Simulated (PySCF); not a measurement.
# CH9PSi3: geometry relaxation

CH9PSi3, SMILES [SiH3]C[Si]P[SiH3], computed with PBE0-D3(BJ)/def2-SVP geometry optimisation, gas phase (PySCF 2.14.0).

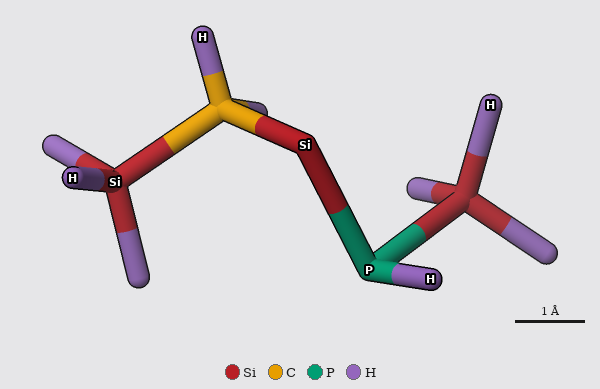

*The input geometry (stick view, seen at a tilt).*

Bond lengths as drawn: C–H 1.09 Å, C–Si 1.91 to 1.94 Å, H–P 1.36 Å, H–Si 1.44 to 1.49 Å and P–Si 2.23 to 2.27 Å.

Input
```
{"job": {"xc": "PBE0", "basis": "def2-SVP", "d3": "d3bj", "grid": 2, "kind": "geom", "shake": 0.01}, "charge": 0, "multiplicity": 1}
Si     0.396018    -0.173746     1.606739
C     -1.145816    -0.680417     0.546951
Si    -0.941852    -2.404628    -0.239433
P      1.814941     0.444205    -0.054615
Si     0.927251     2.435148    -0.513408
H     -2.042074    -0.681863     1.166969
H     -1.311578     0.042218    -0.251766
H     -0.646886    -3.350422     0.848344
H     -2.161785    -2.764770    -0.905282
H      0.189319    -2.408164    -1.166855
H      2.739230     0.913343     0.828174
H     -0.020468     2.246560    -1.584943
H      1.989866     3.335673    -0.917852
H      0.207357     3.032255     0.651385
```

The first line tells a small driver script what to run in PySCF; the rest is the geometry in Å.

Run on 1 CPU thread, shared host.

Launch command:
```bash
OMP_NUM_THREADS=1 python <driver script> task.json out
```

Log
```
step   0  E = -1252.36048366  max force = 0.023053
step   1  E = -1252.36831669  max force = 0.003131
step   2  E = -1252.36868756  max force = 0.001586
step   3  E = -1252.36878622  max force = 0.001081
step   4  E = -1252.36884977  max force = 0.000855
step   5  E = -1252.36893015  max force = 0.001473
step   6  E = -1252.36916717  max force = 0.003983
step   7  E = -1252.36900418  max force = 0.005903
step   8  E = -1252.36953382  max force = 0.003351
step   9  E = -1252.36971121  max force = 0.001798
step  10  E = -1252.36979721  max force = 0.000294
step  11  E = -1252.36981594  max force = 0.000373
step  12  E = -1252.36983610  max force = 0.000475
step  13  E = -1252.36986439  max force = 0.000664
step  14  E = -1252.36988323  max force = 0.000693
step  15  E = -1252.36988989  max force = 0.000392
optimisation converged
```

Trajectory as extended XYZ (Å, eV, eV/Å), 16 frames, from step=0 to step=15
```
14
Properties=species:S:1:pos:R:3:forces:R:3 step=0 energy=-34078.46456
Si    0.3960   -0.1737    1.6067   -0.4880  -0.2934  -0.0668
C    -1.1458   -0.6804    0.5470    0.9542   0.0878   0.1106
Si   -0.9418   -2.4046   -0.2394    0.4593   0.9508   0.8738
P     1.8149    0.4442   -0.0546   -0.8684  -0.9451  -0.9047
Si    0.9273    2.4352   -0.5134   -0.1724  -0.2267   0.8672
H    -2.0421   -0.6819    1.1670   -0.3177  -0.1408   0.3591
H    -1.3116    0.0422   -0.2518   -0.0994   0.2482  -0.5343
H    -0.6469   -3.3504    0.8483    0.0462  -0.4202   0.2743
H    -2.1618   -2.7648   -0.9053   -0.9707  -0.3886  -0.5717
H     0.1893   -2.4082   -1.1669    0.3954  -0.0012  -0.4282
H     2.7392    0.9133    0.8282    1.1854   0.6028   0.9558
H    -0.0205    2.2466   -1.5849   -0.6693  -0.0900  -0.7484
H     1.9899    3.3357   -0.9179    0.6077   0.5130  -0.2334
H     0.2074    3.0323    0.6514   -0.0624   0.1033   0.0470
14
Properties=species:S:1:pos:R:3:forces:R:3 step=1 energy=-34078.67771
Si    0.4151   -0.2218    1.6480   -0.0904  -0.0681  -0.0240
C    -1.0922   -0.5937    0.5343    0.0141   0.1359   0.0538
Si   -0.9474   -2.3150   -0.2470    0.1492   0.0676   0.1012
P     1.8631    0.3594   -0.0077    0.0663  -0.0126   0.1543
Si    0.8766    2.3318   -0.4792    0.0012   0.0349   0.0764
H    -2.0085   -0.5940    1.1528    0.0487  -0.0332  -0.0185
H    -1.2370    0.1299   -0.2888   -0.0102  -0.0801  -0.0450
H    -0.6921   -3.3369    0.8154    0.0064  -0.0036   0.0059
H    -2.1995   -2.6826   -0.9555   -0.1610  -0.0205  -0.0750
H     0.1948   -2.3438   -1.2061   -0.0035   0.0000  -0.0343
H     2.8470    0.8965    0.8832   -0.0125   0.0115  -0.1171
H    -0.1024    2.1198   -1.5789   -0.0564  -0.0509  -0.0692
H     1.9366    3.2786   -0.9233    0.0402   0.0480  -0.0159
H     0.1392    2.9571    0.6674    0.0077  -0.0290   0.0073
14
Properties=species:S:1:pos:R:3:forces:R:3 step=2 energy=-34078.68780
Si    0.4422   -0.2411    1.6816   -0.0295  -0.0227  -0.0048
C    -1.0613   -0.5665    0.5524    0.0451   0.0794   0.0174
Si   -0.9467   -2.2708   -0.2653    0.0163  -0.0112   0.0105
P     1.9100    0.3512    0.0469   -0.0086   0.0122   0.0815
Si    0.8515    2.2700   -0.4868    0.0134   0.0169  -0.0203
H    -1.9769   -0.5714    1.1694    0.0040  -0.0123  -0.0025
H    -1.1985    0.1658   -0.2636   -0.0229  -0.0505  -0.0184
H    -0.7008   -3.3212    0.7719    0.0060  -0.0019  -0.0082
H    -2.2217   -2.5960   -0.9727   -0.0166   0.0025   0.0010
H     0.1836   -2.2980   -1.2400   -0.0141   0.0047  -0.0147
H     2.8703    0.9477    0.9204    0.0132  -0.0148  -0.0382
H    -0.1052    1.9764   -1.5942    0.0031  -0.0027  -0.0053
H     1.8743    3.2563   -0.9436   -0.0094   0.0111  -0.0008
H     0.0725    2.8828    0.6381    0.0000  -0.0107   0.0027
14
Properties=species:S:1:pos:R:3:forces:R:3 step=3 energy=-34078.69048
Si    0.4405   -0.2415    1.6957   -0.0035  -0.0137   0.0028
C    -1.0594   -0.5630    0.5621    0.0556   0.0276   0.0106
Si   -0.9469   -2.2600   -0.2717   -0.0190  -0.0229  -0.0152
P     1.9230    0.3544    0.0759   -0.0517   0.0137   0.0176
Si    0.8541    2.2584   -0.4938    0.0103  -0.0065  -0.0299
H    -1.9713   -0.5812    1.1834   -0.0129   0.0034   0.0001
H    -1.2105    0.1653   -0.2541   -0.0086  -0.0043  -0.0113
H    -0.6784   -3.3217    0.7480    0.0079  -0.0012  -0.0075
H    -2.2365   -2.5802   -0.9599    0.0215   0.0036   0.0218
H     0.1627   -2.2710   -1.2704   -0.0104   0.0066  -0.0059
H     2.8807    0.9626    0.9414    0.0117  -0.0102   0.0047
H    -0.0857    1.9383   -1.6097    0.0136   0.0077   0.0090
H     1.8671    3.2563   -0.9495   -0.0120  -0.0041   0.0042
H     0.0539    2.8688    0.6170   -0.0025   0.0004  -0.0010
14
Properties=species:S:1:pos:R:3:forces:R:3 step=4 energy=-34078.69221
Si    0.4353   -0.2448    1.7187    0.0265  -0.0050   0.0032
C    -1.0586   -0.5580    0.5795    0.0040  -0.0274   0.0054
Si   -0.9416   -2.2425   -0.2809   -0.0238  -0.0106  -0.0189
P     1.9239    0.3509    0.1079   -0.0440   0.0169  -0.0054
Si    0.8543    2.2411   -0.5057    0.0098  -0.0142  -0.0126
H    -1.9676   -0.5937    1.2044   -0.0207   0.0110  -0.0123
H    -1.2242    0.1729   -0.2314    0.0077   0.0214   0.0060
H    -0.6403   -3.3201    0.7123    0.0112   0.0011  -0.0021
H    -2.2431   -2.5624   -0.9463    0.0198  -0.0038   0.0209
H     0.1438   -2.2228   -1.3056   -0.0043   0.0068  -0.0010
H     2.8806    0.9660    0.9686    0.0093  -0.0001   0.0127
H    -0.0649    1.8976   -1.6313    0.0088   0.0066   0.0063
H     1.8635    3.2428   -0.9604   -0.0022  -0.0072   0.0026
H     0.0324    2.8584    0.5850   -0.0023   0.0045  -0.0047
14
Properties=species:S:1:pos:R:3:forces:R:3 step=5 energy=-34078.69440
Si    0.4222   -0.2519    1.7535    0.0416  -0.0009   0.0028
C    -1.0684   -0.5571    0.6110   -0.0516  -0.0757  -0.0043
Si   -0.9328   -2.2169   -0.2964   -0.0122   0.0128  -0.0122
P     1.9168    0.3457    0.1533   -0.0251   0.0157  -0.0149
Si    0.8602    2.2196   -0.5262    0.0036  -0.0147   0.0021
H    -1.9729   -0.6250    1.2404   -0.0147   0.0184  -0.0204
H    -1.2586    0.1848   -0.1846    0.0313   0.0456   0.0238
H    -0.5658   -3.3140    0.6520    0.0145   0.0034   0.0036
H    -2.2479   -2.5539   -0.9233    0.0049  -0.0137   0.0123
H     0.1122   -2.1345   -1.3589    0.0019   0.0042   0.0006
H     2.8723    0.9679    1.0097   -0.0015   0.0060   0.0123
H    -0.0275    1.8480   -1.6674   -0.0025   0.0012  -0.0001
H     1.8749    3.2164   -0.9781    0.0095  -0.0075   0.0002
H     0.0086    2.8564    0.5296    0.0004   0.0052  -0.0057
14
Properties=species:S:1:pos:R:3:forces:R:3 step=6 energy=-34078.70085
Si    0.3817   -0.2879    1.8788    0.0710   0.0182  -0.0069
C    -1.1052   -0.5542    0.7290   -0.1949  -0.2048  -0.0521
Si   -0.8979   -2.0998   -0.3561    0.0135   0.0633   0.0305
P     1.8870    0.3215    0.3072    0.0240   0.0214  -0.0068
Si    0.8744    2.1173   -0.5999   -0.0047  -0.0063   0.0148
H    -1.9908   -0.7384    1.3633    0.0016   0.0380  -0.0345
H    -1.3716    0.2389    0.0073    0.0881   0.1032   0.0786
H    -0.3041   -3.2359    0.4144    0.0198   0.0087   0.0134
H    -2.2343   -2.5254   -0.8675   -0.0305  -0.0395  -0.0156
H    -0.0063   -1.7827   -1.5095    0.0202   0.0001  -0.0019
H     2.8287    0.9801    1.1501   -0.0175   0.0137  -0.0043
H     0.0942    1.6377   -1.7770   -0.0283  -0.0142  -0.0141
H     1.9075    3.0942   -1.0509    0.0338  -0.0049  -0.0032
H    -0.0700    2.8200    0.3254    0.0038   0.0031   0.0021
14
Properties=species:S:1:pos:R:3:forces:R:3 step=7 energy=-34078.69641
Si    0.3398   -0.3393    2.0111    0.0718   0.0580  -0.0198
C    -1.1529   -0.5636    0.8633   -0.2744  -0.3035  -0.1197
Si   -0.8560   -1.9345   -0.4215    0.0233   0.0572   0.0849
P     1.8417    0.2928    0.4594    0.0694   0.0307   0.0165
Si    0.8876    1.9785   -0.6811   -0.0167   0.0257   0.0082
H    -2.0091   -0.8836    1.4839    0.0157   0.0495  -0.0330
H    -1.4994    0.2890    0.2507    0.1379   0.1382   0.1229
H    -0.0170   -3.0438    0.1278    0.0075   0.0075   0.0217
H    -2.1656   -2.5056   -0.8480   -0.0574  -0.0538  -0.0458
H    -0.1623   -1.3462   -1.6041    0.0324  -0.0187  -0.0045
H     2.7670    0.9936    1.2846   -0.0175   0.0125  -0.0330
H     0.2188    1.3768   -1.8697   -0.0387  -0.0111  -0.0179
H     1.9408    2.9308   -1.1366    0.0467   0.0037   0.0040
H    -0.1401    2.7406    0.0946    0.0000   0.0041   0.0154
14
Properties=species:S:1:pos:R:3:forces:R:3 step=8 energy=-34078.71082
Si    0.3501   -0.3180    1.9422    0.0471   0.0123  -0.0038
C    -1.1452   -0.5680    0.7957   -0.1723  -0.1581  -0.0768
Si   -0.8759   -2.0297   -0.3879    0.0253   0.0802   0.0346
P     1.8484    0.3044    0.3747    0.0425   0.0075   0.0136
Si    0.8842    2.0646   -0.6412   -0.0144   0.0090   0.0152
H    -2.0223   -0.8126    1.4204    0.0211   0.0254  -0.0111
H    -1.4341    0.2744    0.1408    0.0839   0.0644   0.0609
H    -0.1467   -3.1486    0.2855    0.0134   0.0055   0.0185
H    -2.1920   -2.5487   -0.8633   -0.0406  -0.0338  -0.0191
H    -0.0704   -1.5719   -1.5577    0.0150  -0.0036  -0.0036
H     2.7923    0.9734    1.2064   -0.0264   0.0128  -0.0146
H     0.1406    1.5426   -1.8238   -0.0293  -0.0183  -0.0141
H     1.9475    3.0070   -1.0962    0.0263  -0.0018  -0.0039
H    -0.0832    2.8166    0.2189    0.0081  -0.0015   0.0041
14
Properties=species:S:1:pos:R:3:forces:R:3 step=9 energy=-34078.71565
Si    0.3505   -0.3294    1.9448    0.0160   0.0003   0.0001
C    -1.1506   -0.5701    0.7978   -0.0924  -0.0693  -0.0468
Si   -0.8724   -2.0223   -0.3912    0.0189   0.0536   0.0130
P     1.8420    0.2973    0.3719    0.0369   0.0009   0.0158
Si    0.8764    2.0571   -0.6426   -0.0085   0.0098   0.0104
H    -2.0333   -0.8061    1.4168    0.0204   0.0080   0.0006
H    -1.4154    0.2934    0.1605    0.0403   0.0236   0.0281
H    -0.1478   -3.1386    0.2924    0.0090   0.0009   0.0110
H    -2.1789   -2.5488   -0.8878   -0.0264  -0.0189  -0.0086
H    -0.0482   -1.5615   -1.5473    0.0026  -0.0028  -0.0029
H     2.7859    0.9714    1.1989   -0.0203   0.0081  -0.0070
H     0.1147    1.5362   -1.8149   -0.0177  -0.0133  -0.0076
H     1.9460    2.9867   -1.1100    0.0120  -0.0002  -0.0082
H    -0.0756    2.8202    0.2251    0.0093  -0.0007   0.0019
14
Properties=species:S:1:pos:R:3:forces:R:3 step=10 energy=-34078.71799
Si    0.3470   -0.3470    1.9617   -0.0130  -0.0065  -0.0005
C    -1.1607   -0.5760    0.8139    0.0034   0.0063  -0.0151
Si   -0.8668   -1.9970   -0.4043    0.0042   0.0103   0.0004
P     1.8369    0.2934    0.3929    0.0131   0.0004   0.0027
Si    0.8730    2.0348   -0.6538   -0.0030   0.0014  -0.0018
H    -2.0421   -0.8221    1.4294    0.0092  -0.0059   0.0109
H    -1.4142    0.3137    0.2094    0.0016  -0.0023  -0.0013
H    -0.1154   -3.1071    0.2621    0.0006  -0.0014  -0.0001
H    -2.1630   -2.5477   -0.9068   -0.0021  -0.0007   0.0023
H    -0.0530   -1.5035   -1.5544   -0.0034  -0.0005  -0.0028
H     2.7712    0.9840    1.2160   -0.0102   0.0001   0.0082
H     0.1056    1.4935   -1.8141   -0.0047  -0.0038   0.0030
H     1.9482    2.9493   -1.1397   -0.0028  -0.0011  -0.0087
H    -0.0734    2.8172    0.2022    0.0073   0.0037   0.0029
14
Properties=species:S:1:pos:R:3:forces:R:3 step=11 energy=-34078.71850
Si    0.3440   -0.3527    1.9714   -0.0117  -0.0048  -0.0031
C    -1.1630   -0.5779    0.8213    0.0192   0.0145  -0.0005
Si   -0.8630   -1.9840   -0.4115   -0.0012  -0.0051  -0.0022
P     1.8358    0.2936    0.4076    0.0075   0.0046  -0.0031
Si    0.8722    2.0231   -0.6591   -0.0005  -0.0017  -0.0020
H    -2.0417   -0.8330    1.4366    0.0008  -0.0059   0.0054
H    -1.4178    0.3199    0.2294   -0.0072  -0.0054  -0.0051
H    -0.0969   -3.0921    0.2417   -0.0016  -0.0008  -0.0022
H    -2.1565   -2.5443   -0.9114    0.0036   0.0032   0.0029
H    -0.0606   -1.4735   -1.5621   -0.0028  -0.0001  -0.0008
H     2.7631    0.9923    1.2313   -0.0052  -0.0011   0.0097
H     0.1016    1.4671   -1.8106   -0.0017  -0.0006   0.0057
H     1.9473    2.9301   -1.1594   -0.0048  -0.0019  -0.0075
H    -0.0711    2.8169    0.1895    0.0058   0.0050   0.0029
14
Properties=species:S:1:pos:R:3:forces:R:3 step=12 energy=-34078.71905
Si    0.3397   -0.3544    1.9775   -0.0061  -0.0033  -0.0055
C    -1.1639   -0.5804    0.8232    0.0244   0.0150   0.0159
Si   -0.8591   -1.9774   -0.4178   -0.0053  -0.0152  -0.0038
P     1.8362    0.2975    0.4211    0.0025   0.0088  -0.0093
Si    0.8721    2.0173   -0.6610    0.0005  -0.0037   0.0013
H    -2.0399   -0.8435    1.4388   -0.0066  -0.0020  -0.0034
H    -1.4219    0.3212    0.2387   -0.0118  -0.0067  -0.0058
H    -0.0836   -3.0840    0.2272   -0.0018   0.0001  -0.0028
H    -2.1512   -2.5441   -0.9147    0.0060   0.0043   0.0015
H    -0.0653   -1.4571   -1.5699   -0.0001   0.0007   0.0008
H     2.7554    1.0027    1.2481   -0.0014  -0.0015   0.0093
H     0.0876    1.4473   -1.7962   -0.0006   0.0011   0.0058
H     1.9454    2.9122   -1.1865   -0.0040  -0.0024  -0.0057
H    -0.0583    2.8281    0.1859    0.0044   0.0050   0.0018
14
Properties=species:S:1:pos:R:3:forces:R:3 step=13 energy=-34078.71982
Si    0.3318   -0.3515    1.9803    0.0037  -0.0033  -0.0080
C    -1.1643   -0.5846    0.8181    0.0209   0.0112   0.0341
Si   -0.8528   -1.9785   -0.4240   -0.0061  -0.0197  -0.0057
P     1.8368    0.3063    0.4344   -0.0021   0.0121  -0.0124
Si    0.8719    2.0192   -0.6581    0.0018  -0.0055   0.0050
H    -2.0386   -0.8548    1.4334   -0.0139   0.0034  -0.0129
H    -1.4265    0.3168    0.2355   -0.0139  -0.0066  -0.0065
H    -0.0742   -3.0833    0.2200   -0.0003   0.0013  -0.0024
H    -2.1432   -2.5491   -0.9207    0.0054   0.0035  -0.0007
H    -0.0619   -1.4552   -1.5767    0.0031   0.0020   0.0028
H     2.7458    1.0161    1.2687    0.0011  -0.0015   0.0059
H     0.0510    1.4348   -1.7596   -0.0002   0.0020   0.0034
H     1.9413    2.8882   -1.2325   -0.0016  -0.0026  -0.0030
H    -0.0237    2.8610    0.1958    0.0020   0.0037   0.0004
14
Properties=species:S:1:pos:R:3:forces:R:3 step=14 energy=-34078.72033
Si    0.3232   -0.3461    1.9786    0.0077  -0.0055  -0.0083
C    -1.1661   -0.5896    0.8105    0.0074   0.0069   0.0356
Si   -0.8462   -1.9862   -0.4267   -0.0018  -0.0123  -0.0045
P     1.8349    0.3146    0.4397   -0.0039   0.0096  -0.0076
Si    0.8718    2.0283   -0.6522    0.0014  -0.0037   0.0046
H    -2.0413   -0.8631    1.4233   -0.0107   0.0049  -0.0131
H    -1.4322    0.3075    0.2232   -0.0085  -0.0053  -0.0064
H    -0.0700   -3.0890    0.2234    0.0013   0.0010  -0.0012
H    -2.1337   -2.5584   -0.9283    0.0019   0.0015  -0.0019
H    -0.0504   -1.4648   -1.5769    0.0039   0.0021   0.0024
H     2.7386    1.0234    1.2809    0.0007  -0.0004   0.0017
H     0.0098    1.4391   -1.7191   -0.0006   0.0015  -0.0001
H     1.9375    2.8685   -1.2744    0.0007  -0.0014  -0.0011
H     0.0175    2.9012    0.2127    0.0005   0.0012  -0.0003
14
Properties=species:S:1:pos:R:3:forces:R:3 step=15 energy=-34078.72051
Si    0.3186   -0.3442    1.9767    0.0068  -0.0062  -0.0059
C    -1.1686   -0.5935    0.8078   -0.0038   0.0050   0.0201
Si   -0.8417   -1.9917   -0.4265    0.0025  -0.0033  -0.0022
P     1.8312    0.3183    0.4388   -0.0034   0.0048  -0.0001
Si    0.8714    2.0358   -0.6491    0.0003  -0.0006   0.0014
H    -2.0457   -0.8679    1.4176   -0.0031   0.0022  -0.0057
H    -1.4371    0.2999    0.2159   -0.0014  -0.0029  -0.0052
H    -0.0672   -3.0930    0.2278    0.0015   0.0000  -0.0002
H    -2.1262   -2.5651   -0.9339   -0.0007   0.0001  -0.0013
H    -0.0408   -1.4697   -1.5728    0.0022   0.0008   0.0012
H     2.7350    1.0237    1.2829   -0.0006   0.0005  -0.0009
H    -0.0121    1.4487   -1.6994   -0.0011   0.0005  -0.0011
H     1.9363    2.8600   -1.2936    0.0010  -0.0005  -0.0001
H     0.0402    2.9242    0.2224   -0.0001  -0.0003  -0.0002
```

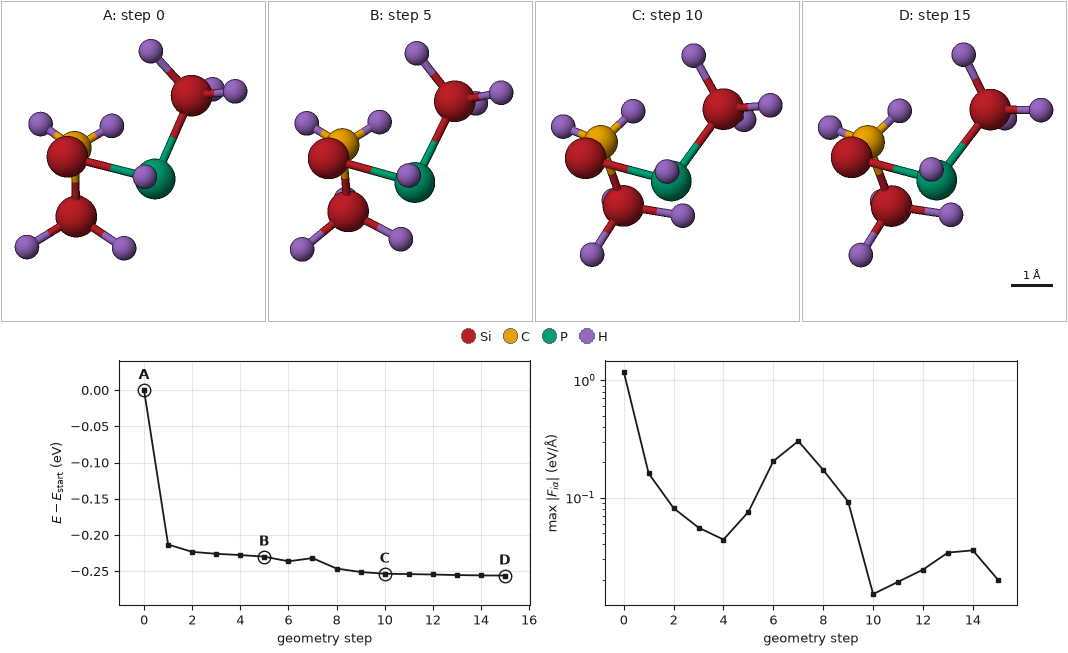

*Frames of the relaxation (ball-and-stick view, seen at a tilt) above the curves, on which the letters mark them (steps are counted from 0).*

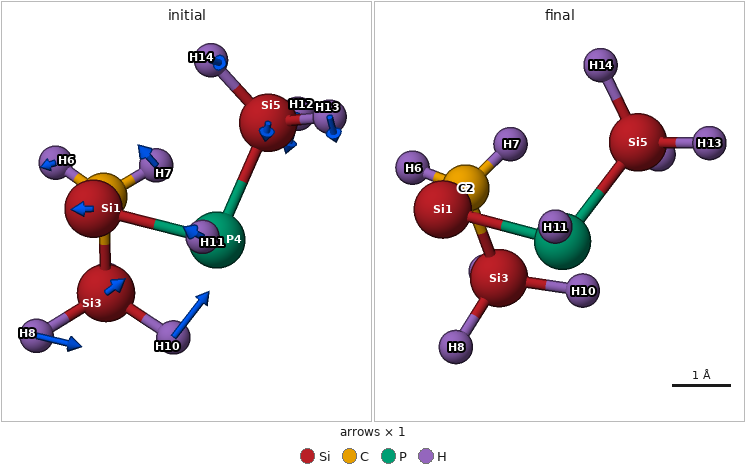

*Before (left) and after (right) the relaxation, at one scale (ball-and-stick view, seen at a tilt). The blue arrows give the displacements, at true length.*

The energy falls by 0.256 eV in 15 geometry steps. Largest force component: 1.2 eV/Å at the start, 0.02 eV/Å at the end. The largest move after the best rigid fit is that of H10, 1.03 Å. Largest moves by element: H 1.03 Å, P 0.52 Å, Si 0.46 Å, C 0.28 Å. Among the contacts that change: P4–H11 1.362 → 1.424 Å, Si3–H9 1.436 → 1.495 Å, Si5–H12 1.443 → 1.493 Å, Si5–H13 1.450 → 1.493 Å. Among the angles that change: Si1–P4–Si5 98.3° → 105.5°, Si1–P4–H11 92.5° → 99.6°, Si5–P4–H11 95.5° → 100.3°. (Atoms are counted from 1 in the order of the input.)

Summary

- outcome: converged
- total energy: −1252.369890 hartree
- dipole moment: 1.48 D
- point group: C1
- wall time: 2.2 min
- peak memory: 0.69 GiB

Hardware used: one thread of Arm Neoverse V2. The machine was shared with other jobs.
